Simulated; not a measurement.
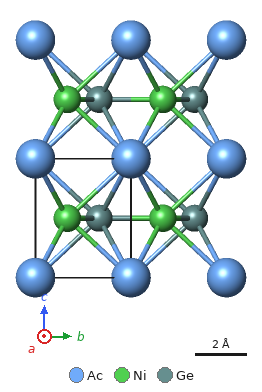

A crystal of AcNiGe (built on the BaPtSb type) (coarse preliminary run), before the relaxation. The picture is a ball-and-stick view of the cell of the calculation, repeated 1 × 2 × 2 with one cell outlined, seen along the a axis.

Computed with DFT LDA, scalar-relativistic, plane waves, PAW.

Input file:
```yaml
crystal:
  lattice:
    - [4.3474501519, 0.0, 0.0]
    - [-2.1737250759, 3.7650022733, 0.0]
    - [0.0, 0.0, 4.682016878]
  atoms:
    - { symbol: Ac, position: [0.0, 0.0, 0.0] }
    - { symbol: Ni, position: [0.6666666667, 0.3333333333, 0.5], spin: 0.05 }
    - { symbol: Ge, position: [0.3333333333, 0.6666666667, 0.5] }
basis:
  ecutwfc: 600
  ecutrho_ratio: 5
kpoints:
  mp_grid: { grid: [6, 6, 4] }
hamiltonian:
  xc: lda
scf:
  occupations: { method: gaussian, width: 0.05 }
  lower_state_search: "off"
output:
  forces: true
  stress: true
  eigenvalues: true
  populations: true
magnetization:
  spin_polarized: true
relax:
  f_tol: 0.04
  max_steps: 40
  cell: { stress_tol: 0.4, fix: [volume] }
checkpoint:
  read: start.run
  write: ck
  compress: false
  write_wavefunctions: false
  write_every: 100000
```

Predict the outcome.

Answer. After 1 accepted move (2 points after the start) the energy has fallen by 0.9 meV per atom. All forces vanish by symmetry, so only the cell relaxes. Pressure: −11.20 GPa at the start and −11.18 GPa at the end. The SCF was repeated once at an unchanged geometry on a basis and grid sized afresh for the cell, which shifted the energy by less than 0.05 meV per atom at most. No atom moves by more than 0.005 Å relative to the cell. The drawn cell changes at constant volume: a = b 4.347 → 4.332 Å (−0.4 %), c 4.682 → 4.717 Å (+0.7 %). Near-neighbour distances that change, for instance: Ni2–Ge3 2.510 → 2.501 Å, Ac1–Ni2 3.432 → 3.437 Å, Ac1–Ge3 3.432 → 3.437 Å. The space group stays P-6m2 (No. 187). The program noted that the starting moments weren't kept.

Final geometry:

```
Ac Ni Ge
1.0
     4.33151    0.00000    0.00000
    -2.16576    3.75120    0.00000
     0.00000    0.00000    4.71653
Ac Ni Ge
1 1 1
Direct
  0.00000 0.00000 0.00000
  0.66667 0.33333 0.50000
  0.33333 0.66667 0.50000
```

The LDA fixed-volume relaxation behind this (3 atoms in its input) took 31 s of wall time on 4 threads (processor not recorded). The program was a development build.
